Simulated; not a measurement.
# Vacuum-equivalent thickness of MgO (001) on Au(100): the thickest film from the thinner ones

Seen from outside, a film on a metal acts as a bare conductor whose surface lies some depth under the film's top atom. That depth, the vacuum-equivalent thickness, grows by 1/ε for each ångström of film, and with a second plate at a distance g over the top atom the capacitance per area is ε₀/(depth + g).

Set-up. Plane waves with PAW datasets (the program's set soft_2), PBE-D3(BJ); the metal is strained to the film, film and upper metal layers are relaxed, then all atoms are held in weak fields of both signs. The metal's strain is 3.2 %. Thickness counts from the metal's top layer to the film's top atom, a unit is one layer or cell of the film, and a negative depth puts the surface over the top atom.

```tsv
run	film thickness (Å)	vacuum-equivalent thickness (Å)
2 units	4.71	−0.35
3 units	6.80	0.35
5 units	11.01	?
```

**Question.** What value belongs in the row marked “?”, and how far can the other rows tell?

Two rows fix a line: slope = (0.35 − (−0.35)) / (6.80 − 4.71) = 0.3349, intercept −1.9273. Read as 1/ε, the slope gives ε = 2.99, a value for these thin layers on the metal that need not be the bulk's; the intercept holds the interface and the free surface together. At 11.01 it gives 0.3349 × 11.01 + (−1.9273) = 1.76 Å, beyond the rows fitted. Rounding of the rows alone allows about ±0.034 Å there; two rows can't show whether the line holds.

The run itself gives 1.66 Å: a miss of −0.10 Å, or 6.0 % of the value. The slope changes with thickness, so no settled ε can be read from this series.

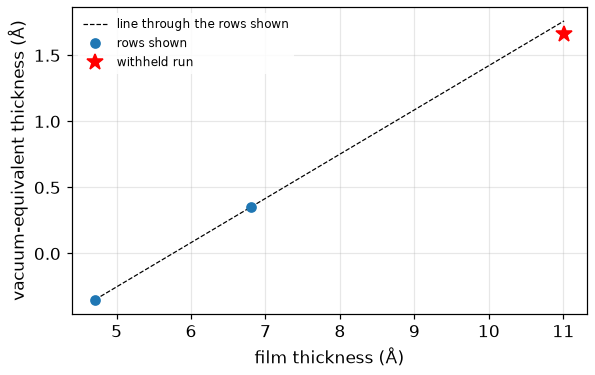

The fit and the withheld run.

Caveats: Electronic screening alone; one registry and one strain. The thinnest film, one unit, is left out, and so are series whose thinner films have charge in the vacuum or float off the metal.

Wall times in the study that this comes from, which may hold more runs than are used here (PBE-D3(BJ), k-mesh 12×12×1, cutoff 420 eV), all on 4 threads of Arm Neoverse V1, shared host:

| run | formula | atoms | runs | wall time |
| --- | --- | --- | --- | --- |
| relaxation of atoms | Au | 4 | 1 | 21 s |
| relaxation of atoms | MgAu4O | 6 | 1 | 42 s |
| SCF | MgAu4O | 6 | 2 | 15 to 16 s each |
| relaxation of atoms and DOS | MgAu2O | 8 | 1 | 91 s |
| SCF | MgAu2O | 8 | 2 | 20 to 21 s each |
| relaxation of atoms | Mg3Au4O3 | 10 | 1 | 1.9 min |
| SCF | Mg3Au4O3 | 10 | 2 | 28 s each |
| relaxation of atoms | Mg5Au4O5 | 14 | 1 | 3.7 min |
| SCF | Mg5Au4O5 | 14 | 2 | 52 s each |

[Logs are printed without paths, hosts, clocks, repeated set-up lines and the standing remarks that a program may print on its own settings, such as how far it seeks lower states.]
